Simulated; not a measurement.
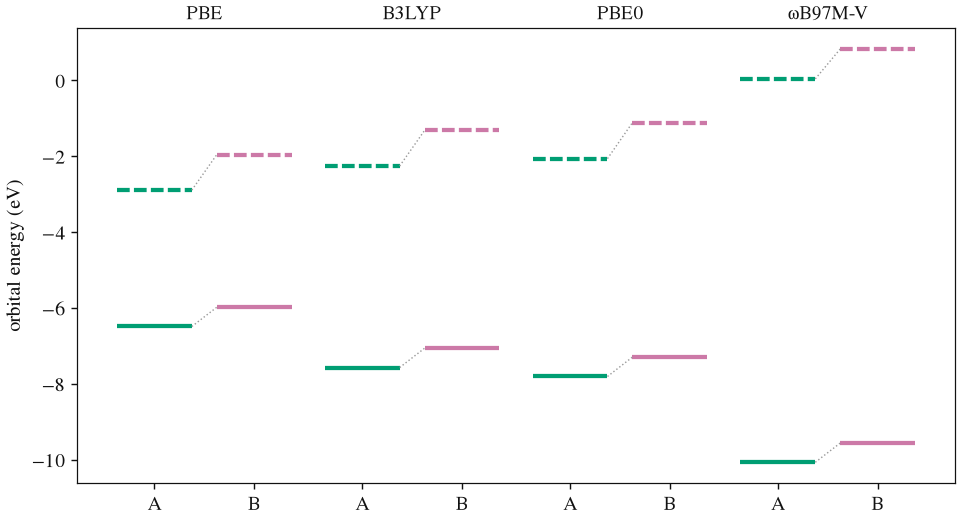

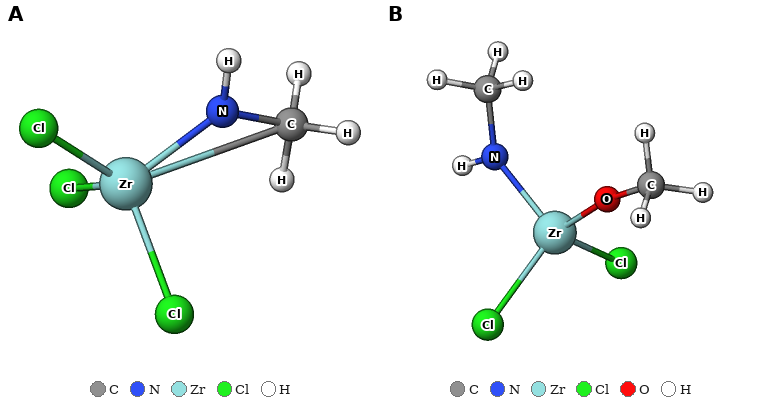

One change: A, CH₄Cl₃NZr (SMILES C[NH][Zr]([Cl])([Cl])[Cl]), becomes B, C₂H₇Cl₂NOZr (SMILES C[NH][Zr]([Cl])([Cl])[O]C). Cl on Zr is replaced by CH₃O (bound through O). HOMO (solid) and LUMO (dashed) computed in def2-TZVPP at PBE0-D4/def2-TZVP geometries, both minima by their frequencies, gas phase. Empty levels above zero depend strongly on the basis.

Question: What does the change do to HOMO and LUMO?

Answer: PBE: the HOMO rises by 0.51 eV, the LUMO rises by 0.93 eV, and the separation goes from 3.60 to 4.02 eV. B3LYP: the HOMO rises by 0.51 eV, the LUMO rises by 0.94 eV, and the separation goes from 5.31 to 5.74 eV. PBE0: the HOMO rises by 0.51 eV, the LUMO rises by 0.95 eV, and the separation goes from 5.74 to 6.18 eV. ωB97M-V: the HOMO rises by 0.51 eV, the LUMO rises by 0.79 eV, and the separation goes from 10.11 to 10.39 eV.

Question: Do the functionals agree on the effect?

Answer: They agree on the direction for both levels; the HOMO shift lies between 0.51 and 0.51 eV and the LUMO shift between 0.79 and 0.95 eV, while the separations themselves differ by up to 6.5 eV between functionals.

Caveats: core potentials past krypton; one conformer of each flexible molecule.
